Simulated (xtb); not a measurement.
# [NiI4]2− ([NiI4]2-) at GFN1-xTB

We compute a geometry optimisation of [NiI4]2− ([NiI4]2-). 

Program for the calculation: xtb 6.7.1.

1 further run of the same task is left out (set aside as unsound or not needed).

### 1 The structure to begin with

[NiI4]2−: 5 atoms, total charge -2, spin state triplet. SMILES: `[I][Ni-2]([I])([I])[I]`. The shape comes from GFN2-xTB, which is rough for such elements, and wasn't checked as a minimum. The run starts from this shape.

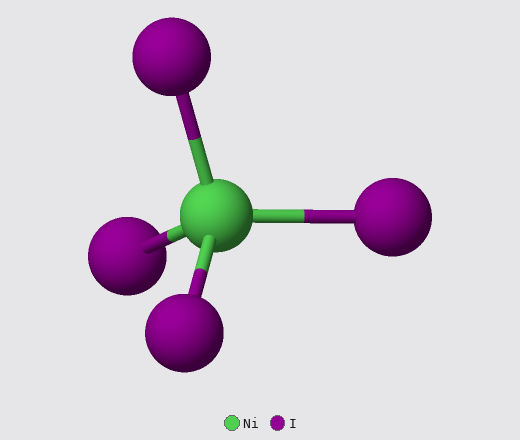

Viewed from a chosen angle; nickel green, iodine purple.

### 2 A geometry optimisation at GFN1-xTB

.CHRG

```
-2
```

.UHF

```
2
```

mol.xyz

```xyz
5
[NiI4]2-
Ni     0.011680     0.026750     0.013920
I      0.015570    -0.010620     2.583050
I      2.427280     0.015790    -0.868510
I     -1.217240     2.119040    -0.838120
I     -1.237290    -2.150970    -0.890340
```

Launch:

```bash
$ xtb mol.xyz --opt vtight --gfn 1 > run.log 2> xtb.err
```

Log:

```text
* xtb version 6.7.1
   ID    Z sym.   atoms
    1   28 Ni     1
    2   53 I      2-5

           -------------------------------------------------
          |                Calculation Setup                |
           -------------------------------------------------

          program call               : xtb mol.xyz --opt vtight --gfn 1
          coordinate file            : mol.xyz
          omp threads                :                     1

           -------------------------------------------------
          |                 G F N 1 - x T B                 |
           -------------------------------------------------

      * Hamiltonian:
        H0-scaling (s, p, d)           1.850000    2.250000    2.000000
        zeta-weighting                 0.000000
      * Dispersion:
        s8                             2.400000
        a1                             0.630000
        a2                             5.000000
        s9                             0.000000
      * Repulsion:
        kExp                           1.500000
        rExp                           1.000000
      * Coulomb:
        alpha                          2.000000
        third order                    atomic
        anisotropic                    false
      * Halogen bond correction:
        rad-scale                      1.300000
        damping                        0.440000

          ...................................................
          :                      SETUP                      :
          :.................................................:
          :  # basis functions                  50          :
          :  # atomic orbitals                  45          :
          :  # shells                           15          :
          :  # electrons                        40          :
          :  # halogen bonds                     0          :
          :  max. iterations                   250          :
          :  Hamiltonian                  GFN1-xTB          :
          :  restarted?                      false          :
          :  GBSA solvation                  false          :
          :  PC potential                    false          :
          :  electronic temp.          300.0000000     K    :
          :  accuracy                    1.0000000          :
          :  -> integral cutoff          0.2500000E+02      :
          :  -> integral neglect         0.1000000E-07      :
          :  -> SCF convergence          0.1000000E-05 Eh   :
          :  -> wf. convergence          0.2000000E-04 e    :
          :  Broyden damping             0.4000000          :
          :  net charge                         -2          :
          :  unpaired electrons                  2          :
          ...................................................

 iter      E             dE          RMSdq      gap      omega  full diag
   1    -20.2587533 -0.202588E+02  0.149E+01    6.97       0.0  T
   2    -20.2423267  0.164267E-01  0.619E+00    5.47       1.0  T
   3    -20.3250592 -0.827326E-01  0.318E+00    6.69       1.0  T
[... 15 lines of this table left out ...]
  19    -20.3320228 -0.954792E-10  0.886E-05    6.86     504.9  T

   *** convergence criteria satisfied after 19 iterations ***

         #    Occupation            Energy/Eh            Energy/eV
      -------------------------------------------------------------
         1        2.0000           -0.4616116             -12.5611
       ...           ...                  ...                  ...
        15        2.0000            0.0033091               0.0900
        16        2.0000            0.0033869               0.0922
        17        2.0000            0.0205169               0.5583
[... 8 lines of this table left out ...]
        26                          0.3275697               8.9136
       ...                                ...                  ...
        45                          1.4004754              38.1089
      -------------------------------------------------------------
                  HL-Gap            0.2521426 Eh            6.8611 eV
             Fermi-level            0.0957470 Eh            2.6054 eV

 transition dipole moment (au) for excitation:          20          21
     X       Y       Z
  -0.0995   0.0796  -0.0533  total (au/Debye):    0.138   0.351
 dE (eV)             :    0.002
 oscillator strength :  0.10648E-05

 SCC (total)                   0 d,  0 h,  0 min,  0.023 sec
 SCC setup                      ...        0 min,  0.000 sec (  0.421%)
 Dispersion                     ...        0 min,  0.000 sec (  0.141%)
 classical contributions        ...        0 min,  0.000 sec (  0.054%)
 integral evaluation            ...        0 min,  0.004 sec ( 17.440%)
 iterations                     ...        0 min,  0.007 sec ( 31.971%)
 molecular gradient             ...        0 min,  0.005 sec ( 23.738%)
 printout                       ...        0 min,  0.006 sec ( 26.181%)

[... 3 lines left out ...]
         :: total energy             -20.332832707873 Eh    ::
[... 38 lines left out ...]
          :   energy convergence         0.1000000E-06 Eh   :
          :   grad. convergence          0.2000000E-03 Eh/α :
[... 26 lines left out ...]
 * total energy  :   -20.3328327 Eh     change       -0.2968292E-10 Eh
[... 16 lines left out ...]
 * total energy  :   -20.3344157 Eh     change       -0.1582959E-02 Eh
[... 18 lines left out ...]
 * total energy  :   -20.3362223 Eh     change       -0.1806589E-02 Eh
[... 16 lines left out ...]
 * total energy  :   -20.3362636 Eh     change       -0.4137587E-04 Eh
[... 16 lines left out ...]
 * total energy  :   -20.3362780 Eh     change       -0.1437697E-04 Eh
[... 18 lines left out ...]
 * total energy  :   -20.3362835 Eh     change       -0.5509187E-05 Eh
[... 17 lines left out ...]
 * total energy  :   -20.3362836 Eh     change       -0.4978175E-07 Eh
[... 4 lines left out ...]
   *** GEOMETRY OPTIMIZATION CONVERGED AFTER 7 ITERATIONS ***
[... 2 lines left out ...]
 total energy gain   :        -0.0034509 Eh       -2.1654 kcal/mol
[... 15 lines left out ...]
 final structure:
[... 24 lines left out ...]
          |                Final Singlepoint                |
[... 19 lines left out ...]
          :  -> SCF convergence          0.1000000E-05 Eh   :
          :  -> wf. convergence          0.2000000E-04 e    :
[... 5 lines left out ...]
 iter      E             dE          RMSdq      gap      omega  full diag
   1    -20.3337507 -0.203338E+02  0.442E-07    6.78       0.0  T
   2    -20.3337507  0.355271E-14  0.392E-07    6.78  100000.0  T
   3    -20.3337507 -0.675016E-13  0.214E-07    6.78  100000.0  T

   *** convergence criteria satisfied after 3 iterations ***

         #    Occupation            Energy/Eh            Energy/eV
      -------------------------------------------------------------
         1        2.0000           -0.4634943             -12.6123
       ...           ...                  ...                  ...
        15        2.0000           -0.0042887              -0.1167
        16        2.0000           -0.0042676              -0.1161
        17        2.0000            0.0115328               0.3138
[... 8 lines of this table left out ...]
        26                          0.3239096               8.8140
       ...                                ...                  ...
        45                          1.2057385              32.8098
      -------------------------------------------------------------
                  HL-Gap            0.2491561 Eh            6.7799 eV
             Fermi-level            0.0838474 Eh            2.2816 eV

 transition dipole moment (au) for excitation:          20          21
     X       Y       Z
   0.0843  -0.1431  -0.1207  total (au/Debye):    0.205   0.522
 dE (eV)             :    0.002
 oscillator strength :  0.28033E-05

 SCC (total)                   0 d,  0 h,  0 min,  0.014 sec
 SCC setup                      ...        0 min,  0.000 sec (  0.363%)
 Dispersion                     ...        0 min,  0.000 sec (  0.125%)
 classical contributions        ...        0 min,  0.000 sec (  0.045%)
 integral evaluation            ...        0 min,  0.003 sec ( 21.483%)
 iterations                     ...        0 min,  0.001 sec (  7.943%)
 molecular gradient             ...        0 min,  0.005 sec ( 34.558%)
 printout                       ...        0 min,  0.005 sec ( 35.191%)

         :::::::::::::::::::::::::::::::::::::::::::::::::::::
         ::                     SUMMARY                     ::
         :::::::::::::::::::::::::::::::::::::::::::::::::::::
         :: total energy             -20.336283568587 Eh    ::
         :: gradient norm              0.000061461844 Eh/a0 ::
         :: HOMO-LUMO gap              6.779883542034 eV    ::
         ::.................................................::
         :: SCC energy               -20.333750668366 Eh    ::
         :: -> electrostatic           0.404375190012 Eh    ::
         :: repulsion energy           0.002090837149 Eh    ::
         :: dispersion energy         -0.004623737371 Eh    ::
         :: halogen bond corr.         0.000000000000 Eh    ::
         :: add. restraining           0.000000000000 Eh    ::
         :: total charge              -2.000000000000 e     ::
         :::::::::::::::::::::::::::::::::::::::::::::::::::::

           -------------------------------------------------
          |                Property Printout                |
           -------------------------------------------------

    * Orbital Energies and Occupations

         #    Occupation            Energy/Eh            Energy/eV
      -------------------------------------------------------------
         1        2.0000           -0.4634943             -12.6123
       ...           ...                  ...                  ...
         9        2.0000           -0.0154513              -0.4205
        10        2.0000           -0.0153782              -0.4185
        11        2.0000           -0.0137997              -0.3755
[... 20 lines of this table left out ...]
        32                          0.3333258               9.0703
       ...                                ...                  ...
        45                          1.2057385              32.8098
      -------------------------------------------------------------
                  HL-Gap            0.2491561 Eh            6.7799 eV
             Fermi-level            0.0838474 Eh            2.2816 eV

  Mulliken/CM5 charges         n(s)   n(p)   n(d)
     1Ni   -0.42768 -0.36545   0.697  1.025  8.705
     2I    -0.39305 -0.40862   1.967  5.433 -0.007
     3I    -0.39308 -0.40864   1.967  5.433 -0.007
     4I    -0.39308 -0.40864   1.967  5.433 -0.007
     5I    -0.39310 -0.40865   1.967  5.433 -0.007

Wiberg/Mayer (AO) data.
largest (>0.10) Wiberg bond orders for each atom

 ---------------------------------------------------------------------------
     #   Z sym  total        # sym  WBO       # sym  WBO       # sym  WBO
 ---------------------------------------------------------------------------
     1  28 Ni   3.184 --     2 I    0.796     3 I    0.796     4 I    0.796
                             5 I    0.796
     2  53 I    0.859 --     1 Ni   0.796
     3  53 I    0.859 --     1 Ni   0.796
     4  53 I    0.859 --     1 Ni   0.796
     5  53 I    0.859 --     1 Ni   0.796
 ---------------------------------------------------------------------------

Topologies differ in total number of bonds
Writing topology from bond orders to xtbtopo.mol

 dipole moment from electron density (au)
     X       Y       Z
   0.0000   0.0001   0.0002  total (Debye):    0.000

           -------------------------------------------------
          |                Geometry Summary                 |
           -------------------------------------------------

      molecular mass/u    :      566.3112347
   center of mass at/Å    :       -0.0000013      -0.0000030      -0.0000087
  moments of inertia/u·Å² :        0.2408271E+04   0.2412033E+04   0.2417189E+04
rotational constants/cm⁻¹ :        0.6999890E-02   0.6988972E-02   0.6974065E-02

optimized geometry written to: xtbopt.xyz

           -------------------------------------------------
          | TOTAL ENERGY              -20.336283568587 Eh   |
          | GRADIENT NORM               0.000061461844 Eh/α |
          | HOMO-LUMO GAP               6.779883542034 eV   |
           -------------------------------------------------

------------------------------------------------------------------------
------------------------------------------------------------------------
 total:
 * wall-time:     0 d,  0 h,  0 min,  0.132 sec
 *  cpu-time:     0 d,  0 h,  0 min,  0.132 sec
 * ratio c/w:     1.000 speedup
 SCF:
 * wall-time:     0 d,  0 h,  0 min,  0.023 sec
 *  cpu-time:     0 d,  0 h,  0 min,  0.023 sec
 * ratio c/w:     1.000 speedup
 ANC optimizer:
 * wall-time:     0 d,  0 h,  0 min,  0.101 sec
 *  cpu-time:     0 d,  0 h,  0 min,  0.101 sec
 * ratio c/w:     1.000 speedup
```

Standard error:

```text
normal termination of xtb
```

It also wrote xtbopt.xyz:

```text
5
 energy: -20.336283568587 gnorm: 0.000061461844 xtb: 6.7.1
Ni           0.00001058763891        0.00000602074065        0.00007233520593
I            0.00762175034664       -0.01667993958686        2.66988774141263
I            2.51226483589367        0.00939509955614       -0.90405404029843
I           -1.26511812521955        2.18574602435222       -0.86650809180626
I           -1.25477904865967       -2.17847720506214       -0.89939794451387
```

Wall time 0.16 s (1 thread of Intel Xeon at 2.70GHz, shared host).

Step by step:

```
step  energy from the first frame kept (eV)
   0                                 0.0000
   1                                -0.0431
   2                                -0.0922
   3                                -0.0934
   4                                -0.0938
   5                                -0.0939
   6                                -0.0939
```

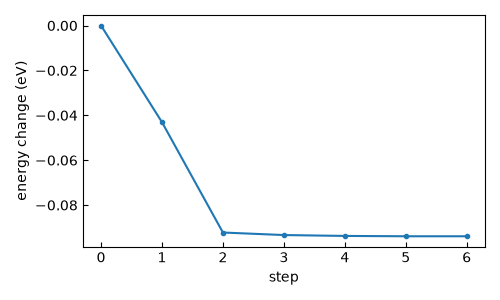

Energy along the run.

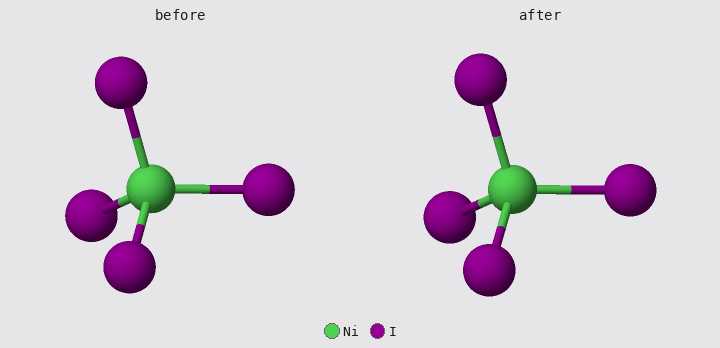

Before and after, at one scale.

After the run. Bond lengths: Ni1–I2 2.670 Å, Ni1–I3 2.670 Å, Ni1–I4 2.670 Å, Ni1–I5 2.670 Å. Angles: I2–Ni1–I3 109.6°, I2–Ni1–I4 109.3°, I2–Ni1–I5 109.5°, I3–Ni1–I4 109.5°, I3–Ni1–I5 109.3°, I4–Ni1–I5 109.6°.

### 3 Results

Level: GFN1-xTB.

| quantity | value |
| --- | --- |
| total energy at the end | -20.33628 Eh |
| HOMO energy (partly filled) | 0.60 eV |
| LUMO energy | 7.38 eV |
| dispersion energy | -12.14 kJ/mol |

**Reading.** At the final geometry: Bond lengths: Ni1–I2 2.670 Å, Ni1–I3 2.670 Å, Ni1–I4 2.670 Å, Ni1–I5 2.670 Å. Angles: I2–Ni1–I3 109.6°, I2–Ni1–I4 109.3°, I2–Ni1–I5 109.5°, I3–Ni1–I4 109.5°, I3–Ni1–I5 109.3°, I4–Ni1–I5 109.6°. The optimisation took 7 steps and changed the energy by -0.094 eV. The HOMO lies at positive energy, 0.60 eV: the electron is unbound at this level or held by a compact basis; values depend on the basis.
